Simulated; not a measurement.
# GaN/AlN: short-period superlattices, part 3 of 6

How do the layer thicknesses change the gap of GaN/AlN? The crystals are GaN wurtzite(0001) and AlN wurtzite(0001), on a common net of side 3.175 Å (-1.4 % and +1.4 % against typed lattice constants near PBE's). Layer spacings come from each crystal relaxed along the normal on that net, and the joins take bond lengths estimated from both crystals. The stacks are then relaxed. The first steps treat the bulk crystals alone. PBEsol has lattice constants of its own, so the true strain differs.

PBEsol DFT, plane waves, PAW files (the session's first sound run).

So far, gap on the k-mesh (eV): step 3 (the bulk crystal and its band edges, strain -0.014, crystal GaN wurtzite(0001)) 1.89; step 5 (the bulk crystal and its band edges, strain 0.0144, crystal AlN wurtzite(0001)) 3.70.

## (6) Relaxing the interfaces, stack GaN 16 / AlN 16, atomic layers of each crystal 16×16

System of this step: GaN (16) / AlN (16). The cell holds 32 atoms: 16 N, 8 Ga and 8 Al. Its edges and angles: a = 3.175 Å, b = 3.175 Å, c = 40.448 Å, α = 90.0°, β = 90.0°, γ = 120.0°. Regions: 0: GaN, 16 atoms (8 N and 8 Ga); 1: AlN, 16 atoms (8 N and 8 Al). The structure's axis is c.

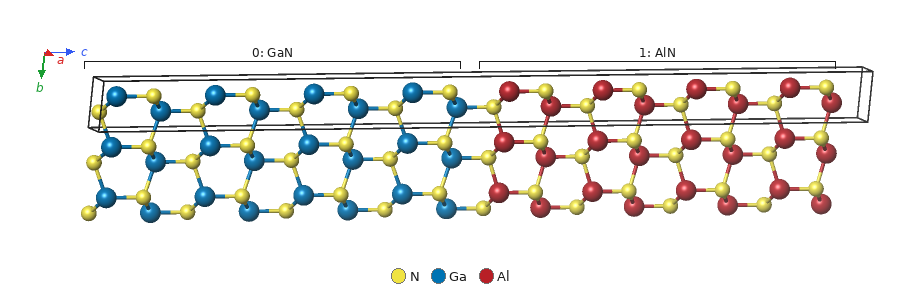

The cell of this step (nitrogen yellow, gallium blue, aluminium red). 1×3×1 cells are drawn.

The stack is relaxed at a fixed cell, since the spacings at the joins were only estimated. The total length stays as laid.

input.yaml

```yaml
crystal:
  lattice:
    - [3.175, 0.0, 0.0]
    - [-1.5875, 2.749630657, 0.0]
    - [0.0, 0.0, 40.4476726476]
  atoms:
    - { symbol: "N", position: [0.3333333333, 0.6666666667, 0.0] }
    - { symbol: Ga, position: [0.6666666667, 0.3333333333, 0.0159125809] }
    - { symbol: "N", position: [0.6666666667, 0.3333333333, 0.0641719441] }
    - { symbol: Ga, position: [0.3333333333, 0.6666666667, 0.080084525] }
    - { symbol: "N", position: [0.3333333333, 0.6666666667, 0.1283438881] }
    - { symbol: Ga, position: [0.6666666667, 0.3333333333, 0.144256469] }
    - { symbol: "N", position: [0.6666666667, 0.3333333333, 0.1925158322] }
    - { symbol: Ga, position: [0.3333333333, 0.6666666667, 0.2084284131] }
    - { symbol: "N", position: [0.3333333333, 0.6666666667, 0.2566877763] }
    - { symbol: Ga, position: [0.6666666667, 0.3333333333, 0.2726003572] }
    - { symbol: "N", position: [0.6666666667, 0.3333333333, 0.3208597203] }
    - { symbol: Ga, position: [0.3333333333, 0.6666666667, 0.3367723012] }
    - { symbol: "N", position: [0.3333333333, 0.6666666667, 0.3850316644] }
    - { symbol: Ga, position: [0.6666666667, 0.3333333333, 0.4009442453] }
    - { symbol: "N", position: [0.6666666667, 0.3333333333, 0.4492036085] }
    - { symbol: Ga, position: [0.3333333333, 0.6666666667, 0.4651161894] }
    - { symbol: "N", position: [0.3333333333, 0.6666666667, 0.5129702437] }
    - { symbol: Al, position: [0.6666666667, 0.3333333333, 0.5265967871] }
    - { symbol: "N", position: [0.6666666667, 0.3333333333, 0.5737982996] }
    - { symbol: Al, position: [0.3333333333, 0.6666666667, 0.5874248431] }
    - { symbol: "N", position: [0.3333333333, 0.6666666667, 0.6346263556] }
    - { symbol: Al, position: [0.6666666667, 0.3333333333, 0.648252899] }
    - { symbol: "N", position: [0.6666666667, 0.3333333333, 0.6954544115] }
    - { symbol: Al, position: [0.3333333333, 0.6666666667, 0.7090809549] }
    - { symbol: "N", position: [0.3333333333, 0.6666666667, 0.7562824674] }
    - { symbol: Al, position: [0.6666666667, 0.3333333333, 0.7699090109] }
    - { symbol: "N", position: [0.6666666667, 0.3333333333, 0.8171105234] }
    - { symbol: Al, position: [0.3333333333, 0.6666666667, 0.8307370668] }
    - { symbol: "N", position: [0.3333333333, 0.6666666667, 0.8779385793] }
    - { symbol: Al, position: [0.6666666667, 0.3333333333, 0.8915651227] }
    - { symbol: "N", position: [0.6666666667, 0.3333333333, 0.9387666352] }
    - { symbol: Al, position: [0.3333333333, 0.6666666667, 0.9523931787] }
kpoints:
  mp_grid: { grid: [12, 12, 2] }
scf:
  occupations: { method: fixed }
  max_iter: 120
hamiltonian:
  xc: pbesol
output:
  eigenvalues: false
  forces: true
relax:
  f_tol: 0.02
  max_steps: 40
```

On the command line:

```sh
$ dft run input.yaml --threads 4 --pin off --max-ram 10240MiB --backend cpu --events-out ev --progress --plain --runs-dir out
```

Numbers of over 12 decimals in the logs are rounded to 6 here.

What it wrote:

```text
settings of this run that can trade accuracy for cost: output.eigenvalues: false. Do not mix this run's numbers with those of runs without the same settings; the input reference describes each key
[...]
Crystal: 32 atoms, lattice volume = 353.111 Å³
Basis set: ecut = 420 eV, 6903 PW (Γ), exchange–correlation on 48×48×576 points (8 copies of the dense FFT grid, shifted against one another)
Bands: 136, of which v1, the nominal top of the filled ones, is band 104 counted from 1 (103 counted from 0)
Symmetry: 6 space group operations
[...]
k-points: 38 of 288 (time reversal used)
[...]
SCF iter   1: F=—  HF=-40230.333603 eV  |F-HF|=—  |Δ(HF+E_count)|=         —  Δρ=1.15e-2  dr2=5.56e-1  ethr=1.77e-3  ⟨swp⟩=4.9  Hψ=16890  notcnv=0  defer=1116
[...]
SCF iter   6: F=-40230.178140 eV  HF=-40230.178139 eV  |F-HF|=1.38e-6  |Δ(HF+E_count)|=   3.37e-5  Δρ=3.53e-5  dr2=3.24e-6  ethr=4.81e-9  ⟨swp⟩=3.0  Hψ=17971  notcnv=0
SCF 1 converged in 6 iterations: F = -40230.178140 eV  dr2 = 3.24e-6
[...]
relax step   1: F+E_penalty+E_count = -40230.17814020 eV  Δ(F+E_penalty+E_count) = +0.000e0 eV  max|allowed force component| = 5.631e-1 eV/Å  Δτ_max = 0.0000 Å  (6 SCF iters, dr2 threshold 1.00e-5 eV, accepted)
[...]
SCF iter   5: F=-40230.212261 eV  HF=-40230.212267 eV  |F-HF|=6.18e-6  |Δ(HF+E_count)|=   2.90e-5  Δρ=4.35e-5  dr2=4.95e-6  ethr=9.53e-9  ⟨swp⟩=3.0  Hψ=18701  notcnv=0
SCF 2 converged in 5 iterations: F = -40230.212261 eV  dr2 = 4.95e-6
relax step   2: F+E_penalty+E_count = -40230.21226131 eV  Δ(F+E_penalty+E_count) = -3.412e-2 eV  max|allowed force component| = 2.274e-1 eV/Å  Δτ_max = 0.0365 Å  (5 SCF iters, dr2 threshold 1.98e-5 eV, accepted)
SCF iter   1: F=—  HF=-40230.220783 eV  |F-HF|=—  |Δ(HF+E_count)|=         —  Δρ=1.54e-3  dr2=6.57e-3  ethr=1.87e-5  ⟨swp⟩=3.3  Hψ=10115  notcnv=0  defer=950
[...]
SCF iter   5: F=-40230.219115 eV  HF=-40230.219117 eV  |F-HF|=2.19e-6  |Δ(HF+E_count)|=   4.77e-6  Δρ=2.69e-5  dr2=2.68e-6  ethr=1.55e-9  ⟨swp⟩=2.7  Hψ=17701  notcnv=0
SCF 3 converged in 5 iterations: F = -40230.219115 eV  dr2 = 2.68e-6
relax step   3: F+E_penalty+E_count = -40230.21911520 eV  Δ(F+E_penalty+E_count) = -6.854e-3 eV  max|allowed force component| = 1.127e-2 eV/Å  Δτ_max = 0.0116 Å  (5 SCF iters, dr2 threshold 3.23e-6 eV, accepted)
[...]
SCF iter   4: F=-40230.219117 eV  HF=-40230.219117 eV  |F-HF|=2.92e-8  |Δ(HF+E_count)|=   1.47e-8  Δρ=2.59e-6  dr2=2.27e-8  ethr=4.81e-11  ⟨swp⟩=4.0  Hψ=16458  notcnv=0
SCF 4 converged in 4 iterations: F = -40230.219117 eV  dr2 = 2.27e-8
relax step   4: F+E_penalty+E_count = -40230.21911671 eV  Δ(F+E_penalty+E_count) = -1.503e-6 eV  max|allowed force component| = 1.159e-2 eV/Å  Δτ_max = 0.0000 Å  (4 SCF iters, accepted)
SCF converged after 4 iterations
Free energy (F): -40230.219117 eV
[...]
Internal energy: -40230.219117 eV  (E = F + TS)
E sigma→0 (E₀):  -40230.219117 eV
Fermi energy:    8.792617 eV
[...]
--- Forces (eV/Å), atoms counted from 1 ---
  atom   1  N      0.00000000    -0.00000000    -0.00882268
  atom   2  Ga     0.00000000     0.00000000     0.01074555
  atom   3  N      0.00000000     0.00000000    -0.00345302
  atom   4  Ga     0.00000000    -0.00000000    -0.00211345
  atom   5  N      0.00000000    -0.00000000    -0.00175627
  atom   6  Ga     0.00000000     0.00000000    -0.00089161
  atom   7  N     -0.00000000     0.00000000    -0.00122603
  atom   8  Ga     0.00000000    -0.00000000     0.00036118
  atom   9  N      0.00000000    -0.00000000    -0.00047582
  atom  10  Ga     0.00000000     0.00000000     0.00130235
  atom  11  N      0.00000000     0.00000000     0.00056204
  atom  12  Ga    -0.00000000    -0.00000000     0.00143741
  atom  13  N     -0.00000000    -0.00000000     0.00057300
  atom  14  Ga    -0.00000000     0.00000000    -0.00093728
  atom  15  N      0.00000000     0.00000000     0.00427466
  atom  16  Ga     0.00000000    -0.00000000    -0.00861005
  atom  17  N     -0.00000000    -0.00000000     0.01158867
  atom  18  Al     0.00000000     0.00000000    -0.00002331
  atom  19  N      0.00000000     0.00000000    -0.00319595
  atom  20  Al    -0.00000000    -0.00000000     0.00787331
  atom  21  N      0.00000000     0.00000000    -0.00427574
  atom  22  Al     0.00000000     0.00000000     0.00618016
  atom  23  N     -0.00000000    -0.00000000    -0.00432338
  atom  24  Al     0.00000000    -0.00000000     0.00523791
  atom  25  N      0.00000000     0.00000000    -0.00504688
  atom  26  Al     0.00000000     0.00000000     0.00495543
  atom  27  N      0.00000000    -0.00000000    -0.00651032
  atom  28  Al    -0.00000000    -0.00000000     0.00542655
  atom  29  N      0.00000000     0.00000000    -0.00791702
  atom  30  Al    -0.00000000     0.00000000     0.00687479
  atom  31  N     -0.00000000    -0.00000000    -0.00904458
  atom  32  Al    -0.00000000    -0.00000000     0.00117452
  max |Σ_I F_I| component: 5.58e-5 eV/Å
--- Relaxed structure (4 steps of the walk, 4 accepted, 0 SCFs on fresh bases) ---
  F+E_penalty+E_count = -40230.21911671 eV   max|allowed force component| = 1.159e-2 eV/Å
  atoms:
    - { symbol: N, position: [0.333333, 0.666667, 0.000302681] }
    - { symbol: Ga, position: [0.666667, 0.333333, 0.016043] }
    - { symbol: N, position: [0.666667, 0.333333, 0.064529] }
    - { symbol: Ga, position: [0.333333, 0.666667, 0.080041] }
    - { symbol: N, position: [0.333333, 0.666667, 0.128537] }
    - { symbol: Ga, position: [0.666667, 0.333333, 0.144050] }
    - { symbol: N, position: [0.666667, 0.333333, 0.192543] }
    - { symbol: Ga, position: [0.333333, 0.666667, 0.208052] }
    - { symbol: N, position: [0.333333, 0.666667, 0.256543] }
    - { symbol: Ga, position: [0.666667, 0.333333, 0.272052] }
    - { symbol: N, position: [0.666667, 0.333333, 0.320544] }
    - { symbol: Ga, position: [0.333333, 0.666667, 0.336056] }
    - { symbol: N, position: [0.333333, 0.666667, 0.384553] }
    - { symbol: Ga, position: [0.666667, 0.333333, 0.400061] }
    - { symbol: N, position: [0.666667, 0.333333, 0.448553] }
    - { symbol: Ga, position: [0.333333, 0.666667, 0.464150] }
    - { symbol: N, position: [0.333333, 0.666667, 0.512730] }
    - { symbol: Al, position: [0.666667, 0.333333, 0.526554] }
    - { symbol: N, position: [0.666667, 0.333333, 0.573508] }
    - { symbol: Al, position: [0.333333, 0.666667, 0.587544] }
    - { symbol: N, position: [0.333333, 0.666667, 0.634473] }
    - { symbol: Al, position: [0.666667, 0.333333, 0.648506] }
    - { symbol: N, position: [0.666667, 0.333333, 0.695438] }
    - { symbol: Al, position: [0.333333, 0.666667, 0.709476] }
    - { symbol: N, position: [0.333333, 0.666667, 0.756409] }
    - { symbol: Al, position: [0.666667, 0.333333, 0.770447] }
    - { symbol: N, position: [0.666667, 0.333333, 0.817380] }
    - { symbol: Al, position: [0.333333, 0.666667, 0.831416] }
    - { symbol: N, position: [0.333333, 0.666667, 0.878347] }
    - { symbol: Al, position: [0.666667, 0.333333, 0.892381] }
    - { symbol: N, position: [0.666667, 0.333333, 0.939313] }
    - { symbol: Al, position: [0.333333, 0.666667, 0.953303] }
[...]
```

Run time: 2.5 min. Hardware: 4 threads of Arm Neoverse V1, shared host; peak memory 1.9 GiB.

Relaxation path:

```
step  energy less that of the first step (eV)  largest force component (eV/Å)
   1                                   0.0000                          0.5631
   2                                  -0.0341                          0.2274
   3                                  -0.0410                          0.0113
   4                                  -0.0410                          0.0116
```

Forces are held to the 6 operations that the run works with; a distortion that breaks them can't arise in this run.

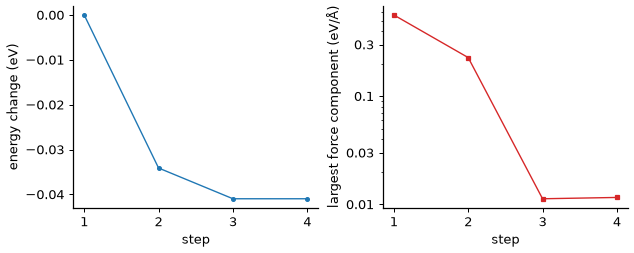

Energy and largest force along the relaxation.

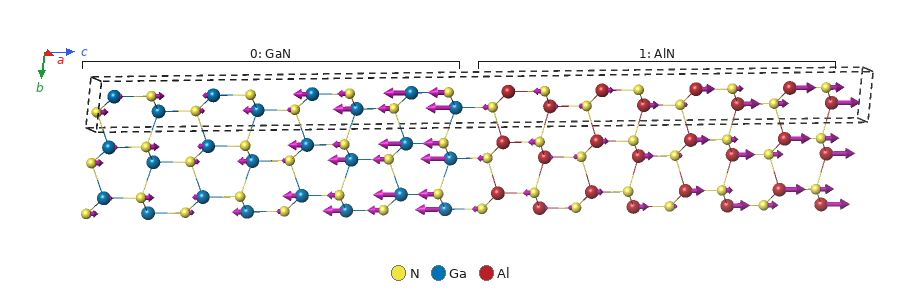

Displacements in the relaxation, exaggerated; the longest in the cell stands for 0.04 Å. 1×3×1 cells are drawn.

The atoms that moved most (Å):

```csv
atom,dx,dy,dz,length
Ga16,0.000,0.000,-0.039,0.039
Al32,0.000,0.000,0.037,0.037
Ga14,0.000,0.000,-0.036,0.036
Al30,0.000,0.000,0.033,0.033
Ga12,0.000,0.000,-0.029,0.029
Al28,0.000,0.000,0.027,0.027
N15,0.000,0.000,-0.026,0.026
Ga10,0.000,0.000,-0.022,0.022
```

Final coordinates:

```cif
data_structure
_symmetry_space_group_name_H-M 'P 1'
_symmetry_Int_Tables_number 1
_cell_length_a 3.1750
_cell_length_b 3.1750
_cell_length_c 40.4477
_cell_angle_alpha 90.000
_cell_angle_beta 90.000
_cell_angle_gamma 120.000
_cell_volume 353.11
loop_
_atom_site_label
_atom_site_type_symbol
_atom_site_fract_x
_atom_site_fract_y
_atom_site_fract_z
_atom_site_occupancy
N1 N 0.33333 0.66667 0.00030 1
Ga2 Ga 0.66667 0.33333 0.01604 1
N3 N 0.66667 0.33333 0.06453 1
Ga4 Ga 0.33333 0.66667 0.08004 1
N5 N 0.33333 0.66667 0.12854 1
Ga6 Ga 0.66667 0.33333 0.14405 1
N7 N 0.66667 0.33333 0.19254 1
Ga8 Ga 0.33333 0.66667 0.20805 1
N9 N 0.33333 0.66667 0.25654 1
Ga10 Ga 0.66667 0.33333 0.27205 1
N11 N 0.66667 0.33333 0.32054 1
Ga12 Ga 0.33333 0.66667 0.33606 1
N13 N 0.33333 0.66667 0.38455 1
Ga14 Ga 0.66667 0.33333 0.40006 1
N15 N 0.66667 0.33333 0.44855 1
Ga16 Ga 0.33333 0.66667 0.46415 1
N17 N 0.33333 0.66667 0.51273 1
Al18 Al 0.66667 0.33333 0.52655 1
N19 N 0.66667 0.33333 0.57351 1
Al20 Al 0.33333 0.66667 0.58754 1
N21 N 0.33333 0.66667 0.63447 1
Al22 Al 0.66667 0.33333 0.64851 1
N23 N 0.66667 0.33333 0.69544 1
Al24 Al 0.33333 0.66667 0.70948 1
N25 N 0.33333 0.66667 0.75641 1
Al26 Al 0.66667 0.33333 0.77045 1
N27 N 0.66667 0.33333 0.81738 1
Al28 Al 0.33333 0.66667 0.83142 1
N29 N 0.33333 0.66667 0.87835 1
Al30 Al 0.66667 0.33333 0.89238 1
N31 N 0.66667 0.33333 0.93931 1
Al32 Al 0.33333 0.66667 0.95330 1
```

This step gave:

```
free energy  : -40230.2191 eV
Fermi energy : 8.793 eV
```

The largest force component on a free atom ends at 0.012 eV/Å.

## (7) Band edges of the superlattice, atomic layers of each crystal 16×16

The band edges of this cell are searched, off the mesh as well. The next step's energy window follows from its gap.

input.yaml

```yaml
crystal:
  lattice:
    - [3.175, 0.0, 0.0]
    - [-1.5875, 2.749630657, 0.0]
    - [0.0, 0.0, 40.4476726476]
  atoms:
    - { symbol: "N", position: [0.3333333333, 0.6666666667, 0.0003026807] }
    - { symbol: Ga, position: [0.6666666667, 0.3333333333, 0.0160434534] }
    - { symbol: "N", position: [0.6666666667, 0.3333333333, 0.0645294187] }
    - { symbol: Ga, position: [0.3333333333, 0.6666666667, 0.080041215] }
    - { symbol: "N", position: [0.3333333333, 0.6666666667, 0.1285373705] }
    - { symbol: Ga, position: [0.6666666667, 0.3333333333, 0.1440504239] }
    - { symbol: "N", position: [0.6666666667, 0.3333333333, 0.1925426726] }
    - { symbol: Ga, position: [0.3333333333, 0.6666666667, 0.2080518679] }
    - { symbol: "N", position: [0.3333333333, 0.6666666667, 0.2565428657] }
    - { symbol: Ga, position: [0.6666666667, 0.3333333333, 0.272051722] }
    - { symbol: "N", position: [0.6666666667, 0.3333333333, 0.3205443375] }
    - { symbol: Ga, position: [0.3333333333, 0.6666666667, 0.3360558587] }
    - { symbol: "N", position: [0.3333333333, 0.6666666667, 0.3845525617] }
    - { symbol: Ga, position: [0.6666666667, 0.3333333333, 0.4000607393] }
    - { symbol: "N", position: [0.6666666667, 0.3333333333, 0.4485529394] }
    - { symbol: Ga, position: [0.3333333333, 0.6666666667, 0.4641498089] }
    - { symbol: "N", position: [0.3333333333, 0.6666666667, 0.5127297695] }
    - { symbol: Al, position: [0.6666666667, 0.3333333333, 0.5265539763] }
    - { symbol: "N", position: [0.6666666667, 0.3333333333, 0.5735080851] }
    - { symbol: Al, position: [0.3333333333, 0.6666666667, 0.587543783] }
    - { symbol: "N", position: [0.3333333333, 0.6666666667, 0.6344730256] }
    - { symbol: Al, position: [0.6666666667, 0.3333333333, 0.6485062631] }
    - { symbol: "N", position: [0.6666666667, 0.3333333333, 0.6954382578] }
    - { symbol: Al, position: [0.3333333333, 0.6666666667, 0.7094760315] }
    - { symbol: "N", position: [0.3333333333, 0.6666666667, 0.7564091576] }
    - { symbol: Al, position: [0.6666666667, 0.3333333333, 0.7704474037] }
    - { symbol: "N", position: [0.6666666667, 0.3333333333, 0.8173804672] }
    - { symbol: Al, position: [0.3333333333, 0.6666666667, 0.8314160246] }
    - { symbol: "N", position: [0.3333333333, 0.6666666667, 0.8783469193] }
    - { symbol: Al, position: [0.6666666667, 0.3333333333, 0.8923812185] }
    - { symbol: "N", position: [0.6666666667, 0.3333333333, 0.9393132765] }
    - { symbol: Al, position: [0.3333333333, 0.6666666667, 0.9533032989] }
kpoints:
  mp_grid: { grid: [12, 12, 2] }
  band_path: { path: [VBM, CBM], npoints: 24 }
scf:
  occupations: { method: fixed }
  max_iter: 120
hamiltonian:
  xc: pbesol
output:
  eigenvalues: true
  write_potential: true
  write_density: true
  volumetric_format: npy
  elf: true
```

What it wrote:

```text
[...]
Crystal: 32 atoms, lattice volume = 353.111 Å³
Basis set: ecut = 420 eV, 6903 PW (Γ)
Bands: 136, of which v1, the nominal top of the filled ones, is band 104 counted from 1 (103 counted from 0)
Symmetry: 6 space group operations
[...]
k-points: 38 of 288 (time reversal used)
[...]
SCF iter   1: F=—  HF=-40230.359567 eV  |F-HF|=—  |Δ(HF+E_count)|=         —  Δρ=1.15e-2  dr2=4.83e-1  ethr=1.77e-3  ⟨swp⟩=4.6  Hψ=17411  notcnv=0  defer=1111
[...]
SCF iter   8: F=-40230.219027 eV  HF=-40230.219027 eV  |F-HF|=5.71e-9  |Δ(HF+E_count)|=  7.35e-10  Δρ=2.72e-6  dr2=2.47e-8  ethr=4.81e-11  ⟨swp⟩=13.9  Hψ=27480  notcnv=0
SCF 1 converged in 8 iterations: F = -40230.219027 eV  dr2 = 2.47e-8
[...]
SCF converged after 8 iterations
Free energy (F): -40230.219027 eV
[...]
Internal energy: -40230.219027 eV  (E = F + TS)
E sigma→0 (E₀):  -40230.219027 eV
Fermi energy:    8.792645 eV
[...]
--- Band table (eV; the first three rows and the last of 38) ---
  k-point 0: bands = [... 100 lower, 8.5288, 8.5288, 8.7926, 8.7926, 10.6038, 11.2389, 11.7341, 12.1454, ... 28 higher]
  k-point 1: bands = [... 100 lower, 8.5288, 8.5288, 8.7926, 8.7926, 10.6070, 11.2247, 11.7950, 12.0145, ... 28 higher]
  k-point 2: bands = [... 100 lower, 8.4456, 8.4555, 8.5224, 8.7186, 11.0830, 11.6352, 12.1023, 12.4758, ... 28 higher]
  k-point 37: bands = [... 100 lower, 7.0531, 7.0635, 7.4273, 7.4665, 12.9959, 13.4364, 13.7477, 13.8922, ... 28 higher]
```

Wall time 4.7 min (4 threads); peak memory 2.5 GiB.

This step gave:

```
free energy         : -40230.2190 eV
gap on the k-mesh   : 1.811 eV
gap on path         : 1.811 eV, by band count; negative where bands overlap
edge places on path : 0, 0.05825 1/A along the path
```

Electronic bands along the path, in eV, zero at the Fermi level (highest filled level under fixed occupations); v1 is the highest filled band, c1 the lowest empty one:

```
point     v4     v3    v2    v1    c1    c2    c3    c4
  VBM  -0.26  -0.26  0.00  0.00  1.81  2.43  2.99  3.24
  CBM  -0.26  -0.26  0.00  0.00  1.81  2.45  2.94  3.35
```

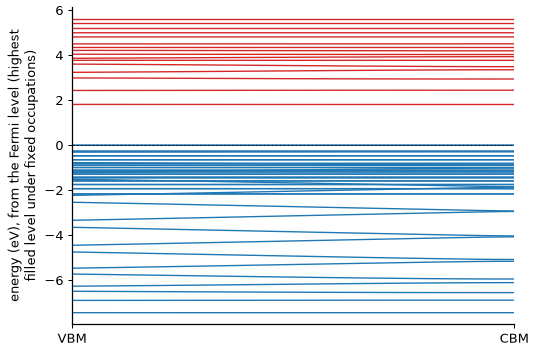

Electronic bands along the path; lines of filled and empty bands in two colours.

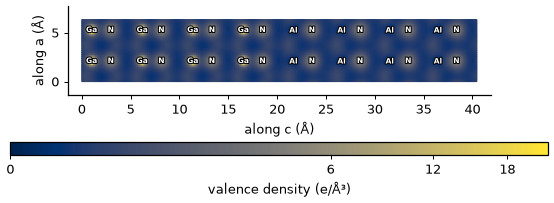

Valence density in the ca plane at fractional y = 0.333, with atoms of Ga and N and Al within 0.2 Å of it. It is the smooth field of the valence electrons, not physical close to the nuclei. The colour scale is stretched toward low values.

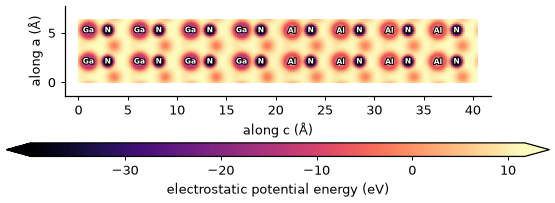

Electrostatic potential energy in the ca plane at fractional y = 0.333, with atoms of Ga and N and Al within 0.2 Å of it. With pseudopotentials it is smooth inside the atoms' cores, unlike the true potential.

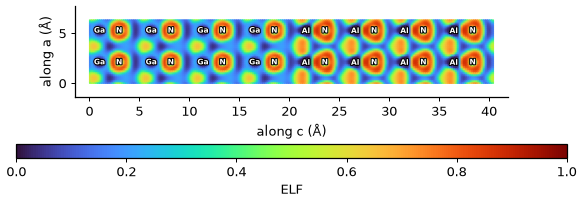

ELF in the ca plane at fractional y = 0.333, with atoms of Ga and N and Al within 0.2 Å of it. It is the smooth field of the valence electrons, not physical close to the nuclei.

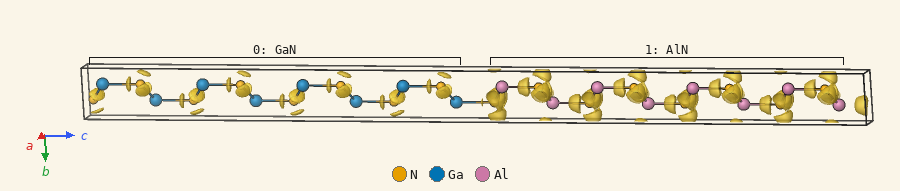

Surface of ELF = 0.82.

The searched edges give 1.81 eV, as on the mesh.

[end of part 3 of 6]

[Logs are printed without paths, hosts, clocks, repeated set-up lines and the standing remarks that a program may print on its own settings, such as how far it seeks lower states.]

[Hosts, paths, dates, database ids (printed as entryN), source tags and the programs' standing remarks are cut or masked in the printed files.]
